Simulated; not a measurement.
Ru: geometry relaxation (part 1 of 2)

The run: geometry relaxation of Ru (P6₃/mmc, 2 atoms in the cell). Method and program: DFT, PBE, PAW with the program's default frozen-core files, scalar-relativistic, no spin polarisation.

The structure was built on a prototype by a generator; it need not be a known phase. It belongs to a series of runs on one base structure; here: bulk cell relaxed. Figures and captions count atoms from 1; the log counts them from 0 in places.

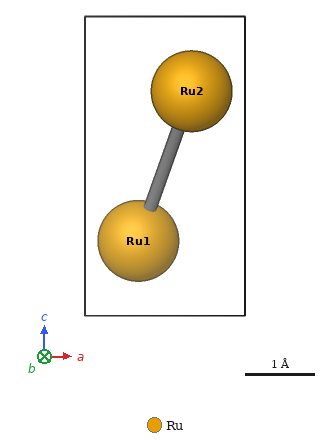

Fig. 1: The structure as given in the input (ball-and-stick view of the cell of the calculation, along the b axis; atoms are numbered from 1 in the order of the input).

The input:
```yaml
crystal:
  lattice:
    - [2.6974396414, 0.0, 0.0]
    - [-1.3487198207, 2.3360512546, 0.0]
    - [0.0, 0.0, 4.3698522191]
  atoms:
    - { symbol: Ru, position: [0.3333333333, 0.6666666667, 0.25] }
    - { symbol: Ru, position: [0.6666666667, 0.3333333333, 0.75] }
kpoints:
  mp_grid: { grid: [18, 18, 10] }
scf:
  occupations: { method: fermi_dirac, width: 0.08 }
hamiltonian:
  xc: pbe
  pseudopotentials: { kind: paw }
output:
  forces: true
  stress: true
  write_density: true
  write_potential: true
  elf: true
  volumetric_format: npy
relax:
  f_tol: 0.005
  max_steps: 40
  cell: {}
```

Machine: 2 threads of Intel Xeon (Sapphire Rapids), 64 GiB of memory available, shared host.

Launch command:
```bash
dft run input.yaml --threads 2 --pin off --max-ram 4096MiB --backend cpu --events-out ev --progress --plain --runs-dir out
```

The program's output:
```
Engine: dft, x86_64-unknown-linux-gnu
Pseudopotentials: kind: paw
Pseudopotential: Ru, paw, valence charge 16, recommended cutoff 420 eV (normal), Ru.paw
Functional definition: PBE
  parameter kappa = 0.804
  parameter beta = 0.06672455060314922
  exchange = pbe_x(kappa = kappa, mu = beta*pi^2/3)
  correlation = pbe_c(beta = beta)
Crystal: 2 atoms, lattice volume = 27.536 Å³
Basis set: ecut = 420 eV, 549 PW (Γ), exchange–correlation on 40×40×60 points (8 copies of the dense FFT grid, shifted against one another)
Bands: 20, of which v1, the nominal top of the filled ones, is band 16 counted from 1 (15 counted from 0)
Symmetry: 24 space group operations
Space group: P63/mmc (ITA 194), of the structure as read, at distance tolerance 3.0e-5 Å
k-points: 222 of 3240
Non-local potential: Ru, projectors of the file, l = 0: 3, l = 1: 2, l = 2: 2, l = 3: 1
PAW form: soft (Blöchl's): semilocal exchange-correlation on the pseudo side does not see the compensation charge
PAW one-centre angular grid: Ru, 590 points (default); XC on 64 Gauss nodes
Initial density: superposition of atomic densities (neutral atoms: chi_scale 0, normalization atom), corrected by the library's trained network
Initial wavefunctions: pseudopotential atomic-orbital guess
Functional: x = pbe(κ = 0.804, μ = 0.2195149727645171), c = pbe(β = 0.06672455060314922)
SCF iter   1: F=—  HF=-11757.374995 eV  |F-HF|=—  |Δ(HF+E_count)|=         —  Δρ=6.37e-3  dr2=2.17e-3  ethr=1.77e-3  ⟨swp⟩=5.0  Hψ=40834  notcnv=0  defer=41
automatic band count: the SCF goes on with 24 bands, as 20 were too few: the levels above may hold too much charge
preconditioner: auto → none  [metal: Δε(μ)=0.007 eV  Ē_g=11.369 eV  σ=0.080 eV  W_gap=0.02  n_scr=8 (ndim 8)  ℏωp=28.3 eV  f_vac=0.000  D(μ)=1.64/eV (n_scr^D=22)  sad-step TF]
SCF iter   2: F=—  HF=-11757.376816 eV  |F-HF|=—  |Δ(HF+E_count)|=   1.82e-3  Δρ=3.71e-3  dr2=7.75e-4  ethr=6.80e-6  ⟨swp⟩=2.0  Hψ=8973  notcnv=0  defer=95
SCF iter   3: F=—  HF=-11757.377884 eV  |F-HF|=—  |Δ(HF+E_count)|=   1.07e-3  Δρ=3.07e-4  dr2=1.02e-5  ethr=2.42e-6  ⟨swp⟩=2.2  Hψ=7198  notcnv=0  defer=95
SCF iter   4: F=—  HF=-11757.377858 eV  |F-HF|=—  |Δ(HF+E_count)|=   2.60e-5  Δρ=1.20e-4  dr2=7.16e-7  ethr=3.17e-8  ⟨swp⟩=2.1  Hψ=8761  notcnv=0  defer=95
iter 5 did not close the SCF: its close was put off for the readings that it lacked (scf_convergence_deferred on its scf_iter line)
SCF iter   5: F=-11757.377859 eV  HF=-11757.377859 eV  |F-HF|=1.35e-7  |Δ(HF+E_count)|=   9.97e-7  Δρ=4.05e-5  dr2=5.97e-8  ethr=2.24e-9  ⟨swp⟩=2.7  Hψ=8616  notcnv=0  defer=95
SCF iter   6: F=-11757.377859 eV  HF=-11757.377859 eV  |F-HF|=4.37e-10  |Δ(HF+E_count)|=   1.40e-7  Δρ=2.57e-6  dr2=8.88e-10  ethr=1.87e-10  ⟨swp⟩=5.2  Hψ=28601  notcnv=0
SCF 1 converged in 6 iterations: F = -11757.377859 eV  dr2 = 8.88e-10
  greatest PAW one-centre occupation: 0.998 electrons in one spin orbital (limit 2), on the Ru atom at site 1 (counted from 0), in its partial waves of l = 0
relax step   1: F+E_penalty+E_count = -11757.37785932 eV  Δ(F+E_penalty+E_count) = +0.000e0 eV  max|allowed force component| = 6.476e-17 eV/Å  Δτ_max = 0.0000 Å  P = -0.053 GPa  Ω = 27.536 Å³  (6 SCF iters, dr2 threshold 1.00e-7 eV, accepted)
Crystal: 2 atoms, lattice volume = 27.537 Å³
Basis set: ecut = 420 eV, 537 PW (Γ), exchange–correlation on 40×40×60 points (8 copies of the dense FFT grid, shifted against one another)
Bands: 24, of which v1, the nominal top of the filled ones, is band 16 counted from 1 (15 counted from 0)
Initial density: handed on by an earlier stage of this run
Initial wavefunctions: those handed on with the density
iter 1 solved again at ethr=3.05e-6 eV; its pass at ethr=3.10e-3 eV (dr2=9.77e-4 eV) is discarded
SCF iter   1: F=—  HF=-11757.386821 eV  |F-HF|=—  |Δ(HF+E_count)|=         —  Δρ=2.85e-3  dr2=9.28e-4  ethr=3.05e-6  ⟨swp⟩=2.0  Hψ=31427  notcnv=0
preconditioner: auto → none  [metal: Δε(μ)=0.018 eV  Ē_g=11.386 eV  σ=0.080 eV  W_gap=0.06  n_scr=8 (ndim 8)  ℏωp=28.3 eV  f_vac=0.000  D(μ)=1.75/eV (n_scr^D=22)]
SCF iter   2: F=—  HF=-11757.386768 eV  |F-HF|=—  |Δ(HF+E_count)|=   5.27e-5  Δρ=1.31e-3  dr2=1.84e-4  ethr=2.90e-6  ⟨swp⟩=1.0  Hψ=5328  notcnv=0
SCF iter   3: F=—  HF=-11757.386748 eV  |F-HF|=—  |Δ(HF+E_count)|=   2.06e-5  Δρ=1.37e-4  dr2=3.08e-6  ethr=5.74e-7  ⟨swp⟩=1.0  Hψ=5328  notcnv=0
iter 4 did not close the SCF: its close was put off for the readings that it lacked (scf_convergence_deferred on its scf_iter line)
SCF iter   4: F=-11757.386747 eV  HF=-11757.386747 eV  |F-HF|=4.09e-10  |Δ(HF+E_count)|=   8.31e-7  Δρ=2.87e-5  dr2=8.10e-8  ethr=9.62e-9  ⟨swp⟩=2.0  Hψ=8385  notcnv=0
iter 5 did not close the SCF: its close was put off for the readings that it lacked (scf_convergence_deferred on its scf_iter line)
SCF iter   5: F=-11757.386747 eV  HF=-11757.386747 eV  |F-HF|=1.38e-10  |Δ(HF+E_count)|=   2.04e-8  Δρ=6.14e-6  dr2=2.15e-9  ethr=2.53e-10  ⟨swp⟩=2.3  Hψ=8535  notcnv=0
SCF iter   6: F=-11757.386747 eV  HF=-11757.386747 eV  |F-HF|=3.64e-12  |Δ(HF+E_count)|=  5.64e-10  Δρ=7.52e-7  dr2=4.89e-11  ethr=6.71e-12  ⟨swp⟩=4.2  Hψ=25473  notcnv=0
SCF 2 converged in 6 iterations: F = -11757.386747 eV  dr2 = 4.89e-11
relax step   2: F+E_penalty+E_count = -11757.38674695 eV  Δ(F+E_penalty+E_count) = -8.888e-3 eV  max|allowed force component| = 1.619e-17 eV/Å  Δτ_max = 0.0000 Å  P = +0.393 GPa  Ω = 27.537 Å³  energy of the carried Pulay correction = +1.008e-5 eV  (6 SCF iters, dr2 threshold 2.00e-7 eV, accepted)
Crystal: 2 atoms, lattice volume = 27.567 Å³
iter 1 solved again at ethr=6.41e-7 eV; its pass at ethr=3.10e-3 eV (dr2=2.05e-4 eV) is discarded
SCF iter   1: F=—  HF=-11757.394442 eV  |F-HF|=—  |Δ(HF+E_count)|=         —  Δρ=1.21e-3  dr2=1.59e-4  ethr=6.41e-7  ⟨swp⟩=2.0  Hψ=31453  notcnv=0
preconditioner: auto → none  [metal: Δε(μ)=0.006 eV  Ē_g=11.373 eV  σ=0.080 eV  W_gap=0.02  n_scr=8 (ndim 8)  ℏωp=28.3 eV  f_vac=0.000  D(μ)=1.74/eV (n_scr^D=22)]
SCF iter   2: F=—  HF=-11757.394399 eV  |F-HF|=—  |Δ(HF+E_count)|=   4.25e-5  Δρ=5.57e-4  dr2=3.18e-5  ethr=4.96e-7  ⟨swp⟩=1.0  Hψ=5328  notcnv=0
SCF iter   3: F=—  HF=-11757.394402 eV  |F-HF|=—  |Δ(HF+E_count)|=   2.59e-6  Δρ=5.33e-5  dr2=4.10e-7  ethr=9.93e-8  ⟨swp⟩=1.0  Hψ=5371  notcnv=0
iter 4 did not close the SCF: its close was put off for the readings that it lacked (scf_convergence_deferred on its scf_iter line)
SCF iter   4: F=-11757.394402 eV  HF=-11757.394402 eV  |F-HF|=2.91e-9  |Δ(HF+E_count)|=   3.79e-8  Δρ=1.37e-5  dr2=1.39e-8  ethr=1.28e-9  ⟨swp⟩=2.2  Hψ=8263  notcnv=0
iter 5 did not close the SCF: its close was put off for the readings that it lacked (scf_convergence_deferred on its scf_iter line)
SCF iter   5: F=-11757.394402 eV  HF=-11757.394402 eV  |F-HF|=3.64e-12  |Δ(HF+E_count)|=   5.30e-9  Δρ=2.62e-6  dr2=3.71e-10  ethr=4.35e-11  ⟨swp⟩=2.1  Hψ=8197  notcnv=0
SCF iter   6: F=-11757.394402 eV  HF=-11757.394402 eV  |F-HF|=0.00e0  |Δ(HF+E_count)|=  6.73e-11  Δρ=3.44e-7  dr2=7.53e-12  ethr=1.16e-12  ⟨swp⟩=4.0  Hψ=24887  notcnv=0
SCF 3 converged in 6 iterations: F = -11757.394402 eV  dr2 = 7.53e-12
relax step   3: F+E_penalty+E_count = -11757.39440197 eV  Δ(F+E_penalty+E_count) = -7.655e-3 eV  max|allowed force component| = 2.082e-17 eV/Å  Δτ_max = 0.0000 Å  P = -0.296 GPa  Ω = 27.567 Å³  energy of the carried Pulay correction = -7.267e-6 eV  (6 SCF iters, dr2 threshold 2.00e-7 eV, accepted)
Crystal: 2 atoms, lattice volume = 27.535 Å³
iter 1 solved again at ethr=4.86e-9 eV; its pass at ethr=3.10e-3 eV (dr2=1.56e-6 eV) is discarded
SCF iter   1: F=—  HF=-11757.394475 eV  |F-HF|=—  |Δ(HF+E_count)|=         —  Δρ=8.85e-5  dr2=1.72e-6  ethr=4.86e-9  ⟨swp⟩=2.0  Hψ=24793  notcnv=0
preconditioner: auto → none  [metal: Δε(μ)=0.011 eV  Ē_g=11.384 eV  σ=0.080 eV  W_gap=0.03  n_scr=8 (ndim 8)  ℏωp=28.3 eV  f_vac=0.000  D(μ)=1.73/eV (n_scr^D=22)]
iter 2 did not close the SCF: its close was put off for the readings that it lacked (scf_convergence_deferred on its scf_iter line)
SCF iter   2: F=-11757.394439 eV  HF=-11757.394439 eV  |F-HF|=1.03e-8  |Δ(HF+E_count)|=   3.56e-5  Δρ=3.81e-5  dr2=1.61e-7  ethr=4.86e-9  ⟨swp⟩=2.1  Hψ=6884  notcnv=0
iter 3 did not close the SCF: its close was put off for the readings that it lacked (scf_convergence_deferred on its scf_iter line)
SCF iter   3: F=-11757.394439 eV  HF=-11757.394439 eV  |F-HF|=3.71e-10  |Δ(HF+E_count)|=   1.58e-8  Δρ=9.89e-6  dr2=1.29e-8  ethr=5.04e-10  ⟨swp⟩=1.0  Hψ=5328  notcnv=0
iter 4 did not close the SCF: its close was put off for the readings that it lacked (scf_convergence_deferred on its scf_iter line)
SCF iter   4: F=-11757.394439 eV  HF=-11757.394439 eV  |F-HF|=2.18e-11  |Δ(HF+E_count)|=   2.11e-9  Δρ=7.69e-7  dr2=3.07e-11  ethr=4.03e-11  ⟨swp⟩=2.3  Hψ=8912  notcnv=0
iter 5 did not close the SCF: its close was put off for the readings that it lacked (scf_convergence_deferred on its scf_iter line)
SCF iter   5: F=-11757.394439 eV  HF=-11757.394439 eV  |F-HF|=3.64e-12  |Δ(HF+E_count)|=  2.91e-11  Δρ=9.44e-8  dr2=1.38e-12  ethr=1.00e-12  ⟨swp⟩=1.1  Hψ=5369  notcnv=0
SCF iter   6: F=-11757.394439 eV  HF=-11757.394439 eV  |F-HF|=0.00e0  |Δ(HF+E_count)|=    0.00e0  Δρ=2.00e-8  dr2=2.65e-14  ethr=1.00e-12  ⟨swp⟩=3.2  Hψ=18789  notcnv=0
SCF 4 converged in 6 iterations: F = -11757.394439 eV  dr2 = 2.65e-14
relax step   4: F+E_penalty+E_count = -11757.39443902 eV  Δ(F+E_penalty+E_count) = -3.705e-5 eV  max|allowed force component| = 5.320e-17 eV/Å  Δτ_max = 0.0000 Å  P = +0.062 GPa  Ω = 27.535 Å³  energy of the carried Pulay correction = +6.612e-6 eV  (6 SCF iters, dr2 threshold 2.00e-7 eV, accepted)
Crystal: 2 atoms, lattice volume = 27.541 Å³
iter 1 solved again at ethr=1.51e-10 eV; its pass at ethr=3.10e-3 eV (dr2=4.82e-8 eV) is discarded
SCF iter   1: F=—  HF=-11757.394473 eV  |F-HF|=—  |Δ(HF+E_count)|=         —  Δρ=1.55e-5  dr2=5.33e-8  ethr=1.51e-10  ⟨swp⟩=2.0  Hψ=24799  notcnv=0
preconditioner: auto → none  [metal: Δε(μ)=0.011 eV  Ē_g=11.382 eV  σ=0.080 eV  W_gap=0.04  n_scr=8 (ndim 8)  ℏωp=28.3 eV  f_vac=0.000  D(μ)=1.73/eV (n_scr^D=22)]
iter 2 did not close the SCF: its close was put off for the readings that it lacked (scf_convergence_deferred on its scf_iter line)
SCF iter   2: F=-11757.394438 eV  HF=-11757.394438 eV  |F-HF|=4.11e-10  |Δ(HF+E_count)|=   3.53e-5  Δρ=6.63e-6  dr2=4.85e-9  ethr=1.51e-10  ⟨swp⟩=2.3  Hψ=7707  notcnv=0
iter 3 did not close the SCF: its close was put off for the readings that it lacked (scf_convergence_deferred on its scf_iter line)
SCF iter   3: F=-11757.394438 eV  HF=-11757.394438 eV  |F-HF|=2.55e-11  |Δ(HF+E_count)|=  6.29e-10  Δρ=1.78e-6  dr2=3.96e-10  ethr=1.51e-11  ⟨swp⟩=1.0  Hψ=5328  notcnv=0
iter 4 did not close the SCF: its close was put off for the readings that it lacked (scf_convergence_deferred on its scf_iter line)
SCF iter   4: F=-11757.394438 eV  HF=-11757.394438 eV  |F-HF|=1.82e-12  |Δ(HF+E_count)|=  7.64e-11  Δρ=1.28e-7  dr2=7.84e-13  ethr=1.24e-12  ⟨swp⟩=2.1  Hψ=8647  notcnv=0
iter 5 did not close the SCF: its close was put off for the readings that it lacked (scf_convergence_deferred on its scf_iter line)
SCF iter   5: F=-11757.394438 eV  HF=-11757.394438 eV  |F-HF|=1.82e-12  |Δ(HF+E_count)|=  1.82e-12  Δρ=1.65e-8  dr2=2.45e-14  ethr=1.00e-12  ⟨swp⟩=1.0  Hψ=5328  notcnv=0
SCF iter   6: F=-11757.394438 eV  HF=-11757.394438 eV  |F-HF|=0.00e0  |Δ(HF+E_count)|=  1.82e-12  Δρ=2.38e-9  dr2=3.72e-16  ethr=1.00e-12  ⟨swp⟩=2.6  Hψ=15458  notcnv=0
SCF 5 converged in 6 iterations: F = -11757.394438 eV  dr2 = 3.72e-16
relax step   5: F+E_penalty+E_count = -11757.39443768 eV  Δ(F+E_penalty+E_count) = +1.341e-6 eV  max|allowed force component| = 4.626e-17 eV/Å  Δτ_max = 0.0000 Å  P = -0.000 GPa  Ω = 27.541 Å³  energy of the carried Pulay correction = +4.196e-6 eV  (6 SCF iters, accepted)
Initial wavefunctions: pseudopotential atomic-orbital guess (no wavefunctions were taken with the density)
iter 1 solved again at ethr=8.20e-9 eV; its pass at ethr=3.10e-3 eV (dr2=2.62e-6 eV) is discarded
SCF iter   1: F=—  HF=-11757.394445 eV  |F-HF|=—  |Δ(HF+E_count)|=         —  Δρ=6.66e-5  dr2=1.56e-7  ethr=8.20e-9  ⟨swp⟩=3.0  Hψ=36748  notcnv=0
SCF iter   2: F=—  HF=-11757.394410 eV  |F-HF|=—  |Δ(HF+E_count)|=   3.48e-5  Δρ=2.82e-5  dr2=1.98e-8  ethr=4.87e-10  ⟨swp⟩=2.1  Hψ=8771  notcnv=0
SCF iter   3: F=—  HF=-11757.394410 eV  |F-HF|=—  |Δ(HF+E_count)|=   1.37e-7  Δρ=6.48e-6  dr2=9.17e-10  ethr=6.18e-11  ⟨swp⟩=2.3  Hψ=7095  notcnv=0
iter 4 did not close the SCF: its close was put off for the readings that it lacked (scf_convergence_deferred on its scf_iter line)
SCF iter   4: F=-11757.394410 eV  HF=-11757.394410 eV  |F-HF|=6.18e-11  |Δ(HF+E_count)|=   9.29e-9  Δρ=5.67e-7  dr2=1.65e-11  ethr=2.87e-12  ⟨swp⟩=2.0  Hψ=7010  notcnv=0
iter 5 did not close the SCF: its close was put off for the readings that it lacked (scf_convergence_deferred on its scf_iter line)
SCF iter   5: F=-11757.394410 eV  HF=-11757.394410 eV  |F-HF|=0.00e0  |Δ(HF+E_count)|=  6.00e-11  Δρ=1.04e-7  dr2=2.27e-12  ethr=1.00e-12  ⟨swp⟩=1.0  Hψ=5328  notcnv=0
iter 6 did not close the SCF: its close was put off for the readings that it lacked (scf_convergence_deferred on its scf_iter line)
SCF iter   6: F=-11757.394410 eV  HF=-11757.394410 eV  |F-HF|=0.00e0  |Δ(HF+E_count)|=    0.00e0  Δρ=1.78e-8  dr2=1.54e-14  ethr=1.00e-12  ⟨swp⟩=1.0  Hψ=5328  notcnv=0
iter 7 did not close the SCF: its close was put off for the readings that it lacked (scf_convergence_deferred on its scf_iter line)
SCF iter   7: F=-11757.394410 eV  HF=-11757.394410 eV  |F-HF|=1.82e-12  |Δ(HF+E_count)|=  1.82e-12  Δρ=8.59e-9  dr2=7.45e-15  ethr=1.00e-12  ⟨swp⟩=1.0  Hψ=5328  notcnv=0
SCF iter   8: F=-11757.394410 eV  HF=-11757.394410 eV  |F-HF|=0.00e0  |Δ(HF+E_count)|=  1.82e-12  Δρ=1.93e-9  dr2=4.83e-16  ethr=1.00e-12  ⟨swp⟩=2.1  Hψ=15153  notcnv=0
SCF 6 converged in 8 iterations: F = -11757.394410 eV  dr2 = 4.83e-16
relax step   6: F+E_penalty+E_count = -11757.39441005 eV  Δ(F+E_penalty+E_count) = +2.762e-5 eV  max|allowed force component| = 5.782e-17 eV/Å  Δτ_max = 0.0000 Å  P = +0.002 GPa  Ω = 27.541 Å³  stress off target by 1.19e-2 GPa  SCF on the basis re-selected at this cell (its energy is not comparable with the rows above)  (8 SCF iters)
```

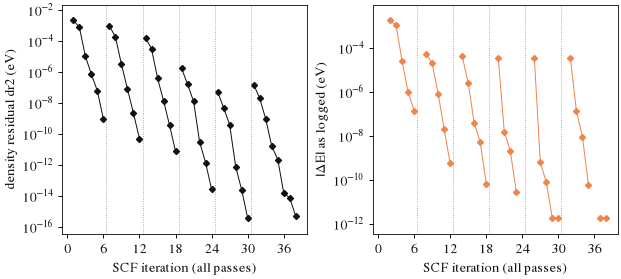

Fig. 2: Convergence of the self-consistent field: density residual dr2 and size of the energy change against the SCF iteration. The dotted lines part the SCF passes of the relaxation: geometry steps, rejected trials and re-solves on a re-selected basis. The 6 passes take 6 to 8 iterations each, 38 in all.

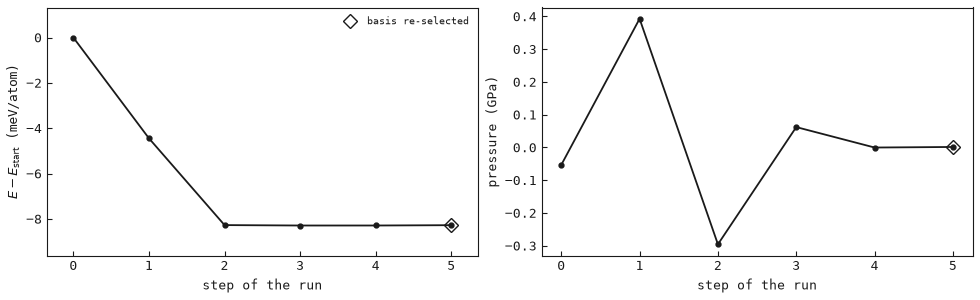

Fig. 3: Progress of the relaxation, step by step (the first geometry is step 0 here and step 1 in the log).

The run behind this (2 atoms in its input) took 13 s of wall time on 2 threads of Intel Xeon Platinum 8488C (Sapphire Rapids). The machine was shared with other jobs. The program was a development build.
